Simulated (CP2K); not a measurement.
**GeF2 (SMILES [F][Ge][F]): GFN1-xTB**

Aim: the vertical singlet–triplet gap of GeF2 at GFN1-xTB, from 2 runs. 

The results are computed with CP2K 2026.2.

7 further runs of the same task are left out: 2 that didn't finish, 5 set aside as unsound or not needed.

## Step 1: The structure to begin with

The species is GeF2 (3 atoms), meant as a singlet with charge 0. SMILES: `[F][Ge][F]`. The shape is that of a PBE0-D4/def2-TZVP optimisation.

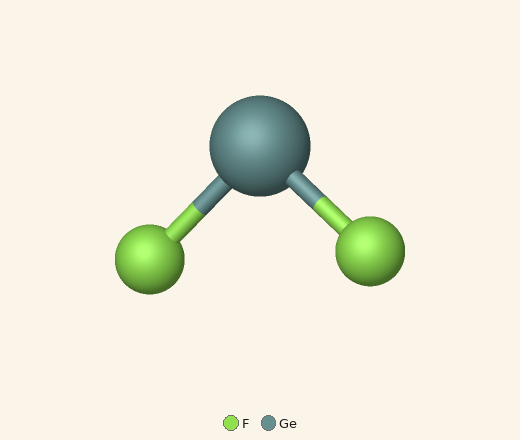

The structure, seen from a chosen angle (fluorine green, germanium teal).

## Step 2: The energy at GFN1-xTB

mol.inp

```
&GLOBAL
 PROJECT_NAME mol
 RUN_TYPE ENERGY
 PRINT_LEVEL MEDIUM
&END GLOBAL

&FORCE_EVAL
 METHOD QS
 &DFT
  &QS
   METHOD XTB
   EPS_DEFAULT 1.0E-10
   &XTB
    GFN_TYPE 1
    CHECK_ATOMIC_CHARGES F
   &END XTB
  &END QS
  &POISSON
   PERIODIC NONE
   POISSON_SOLVER ANALYTIC
  &END POISSON
  &SCF
   SCF_GUESS ATOMIC
   EPS_SCF 1.0E-07
   MAX_SCF 50
   &OT
    MINIMIZER DIIS
    PRECONDITIONER FULL_ALL
   &END OT
   &OUTER_SCF
    EPS_SCF 1.0E-07
    MAX_SCF 5
   &END OUTER_SCF
  &END SCF
  &PRINT
   &MOMENTS
    PERIODIC F
    REFERENCE COM
    MAX_MOMENT 1
   &END MOMENTS
   &MO_CUBES
    NLUMO 1
    NHOMO -1
    WRITE_CUBE F
   &END MO_CUBES
   &HIRSHFELD OFF
   &END HIRSHFELD
  &END PRINT
 &END DFT
 &SUBSYS
  &CELL
   ABC 13.3 14.4 12.8
   PERIODIC NONE
  &END CELL
  &COORD
   F      5.993300     5.983050     5.991150
   Ge     7.306700     6.789650     6.808850
   F      6.696800     8.416950     6.652750
  &END COORD
 &END SUBSYS
&END FORCE_EVAL
```

Launch:

```bash
$ OMP_NUM_THREADS=1 cp2k.psmp -i mol.inp -o mol.out
```

The log of the run, shortened:

```text
CP2K| version string:                                       CP2K version 2026.2
[...]
 GLOBAL| Method name                                                        CP2K
[...]
 GLOBAL| Run type                                                         ENERGY
[...]
                             - Atoms:                                          3
[...]
                             - Spherical basis functions:                     17
[...]
 Number of electrons:                                                         18
[...]
     1 OT DIIS     0.15E+00    0.0     0.38744464       -11.7160530819 -1.17E+01
[...]
     9 OT DIIS     0.15E+00    0.0     0.00000005       -11.9762751947 -2.19E-11
  *** SCF run converged in     9 steps ***
[...]
 TB_DIPOLE| Moment [Debye]          3.07076241      -1.31044369       1.55476832
 TB_DIPOLE| Derivative [a.u.]       0.00000000       0.00000000       0.00000000
[...]
 ENERGY| Total FORCE_EVAL ( QS ) energy [hartree]            -11.976275194715651
[...]
```

Wall time 0.78 s (1 thread of Arm Neoverse V1, shared host).

## Step 3: The triplet at the same level

run.inp

```
&GLOBAL
  PROJECT run
  RUN_TYPE ENERGY
  PRINT_LEVEL MEDIUM
&END GLOBAL

&FORCE_EVAL
  METHOD Quickstep
  &DFT
    CHARGE 0
    MULTIPLICITY 3
    SPIN_POLARIZED T
    ! Quickstep
    &QS
      METHOD XTB
      EPS_DEFAULT 1.0E-10
      &XTB
        GFN_TYPE 1
        CHECK_ATOMIC_CHARGES F
      &END XTB
    &END QS
    ! no periodic images
    &POISSON
      PERIODIC NONE
      POISSON_SOLVER ANALYTIC
    &END POISSON
    &SCF
      SCF_GUESS ATOMIC
      EPS_SCF 1.0E-07
      MAX_SCF 50
      &OT ON
        MINIMIZER DIIS
        PRECONDITIONER FULL_ALL
      &END OT
      &OUTER_SCF
        EPS_SCF 1.0E-07
        MAX_SCF 5
      &END OUTER_SCF
    &END SCF
    &PRINT
      &MOMENTS
        PERIODIC F
        REFERENCE COM
        MAX_MOMENT 1
      &END MOMENTS
      &MO_CUBES
        NLUMO 1
        NHOMO -1
        WRITE_CUBE F
      &END MO_CUBES
      &HIRSHFELD OFF
      &END HIRSHFELD
    &END PRINT
  &END DFT
  ! atoms, cell and kinds
  &SUBSYS
    &CELL
      ABC [angstrom] 13.3 14.4 12.8
      PERIODIC NONE
    &END CELL
    &COORD
      F      5.993300     5.983050     5.991150
      Ge     7.306700     6.789650     6.808850
      F      6.696800     8.416950     6.652750
    &END COORD
  &END SUBSYS
&END FORCE_EVAL
```

Launch:

```bash
$ OMP_NUM_THREADS=1 cp2k.psmp -i run.inp > run.out 2>&1
```

The log of the run, shortened:

```text
CP2K| version string:                                       CP2K version 2026.2
[...]
 GLOBAL| Method name                                                        CP2K
[...]
 GLOBAL| Run type                                                         ENERGY
[...]
                             - Atoms:                                          3
[...]
                             - Spherical basis functions:                     17
[...]
 Number of electrons:                                                         10
[...]
     1 OT DIIS     0.15E+00    0.0     0.26435742       -11.4041845860 -1.14E+01
[...]
    37 OT DIIS     0.15E+00    0.0     0.00000007       -11.8385967608 -2.95E-13
  *** SCF run converged in    37 steps ***
[...]
 TB_DIPOLE| Moment [Debye]          2.23357762      -0.95315518       1.13089275
 TB_DIPOLE| Derivative [a.u.]       0.00000000       0.00000000       0.00000000
[...]
 ENERGY| Total FORCE_EVAL ( QS ) energy [hartree]            -11.838596760783432
[...]
```

It took 0.88 s on 1 thread of Arm Neoverse V1, shared host.

## Step 4: Outcome

At GFN1-xTB:

| quantity | value |
| --- | --- |
| singlet: total energy | -11.97628 Eh |
| singlet: dipole moment (from atomic charges alone) | 3.68 D |
| singlet: HOMO energy | -11.50 eV |
| singlet: dispersion energy | -0.98 kJ/mol |
| triplet: total energy | -11.83860 Eh |
| triplet: dipole moment (from atomic charges alone) | 2.68 D |
| triplet: HOMO energy (highest over α and β) | -8.39 eV |
| triplet: dispersion energy | -0.98 kJ/mol |
| vertical energy of the triplet above the singlet | 3.746 eV |

The method runs without spin polarisation, so open shells lack the exchange term that lowers high spin: such gaps come out too high and can have the wrong sign. At this shape the triplet lies 3.75 eV (86 kcal/mol) above the singlet. The dipole (singlet) comes from point charges on the atoms alone, without atomic dipoles, so it is partial. The dipole (triplet) comes from point charges on the atoms alone, without atomic dipoles, so it is partial.
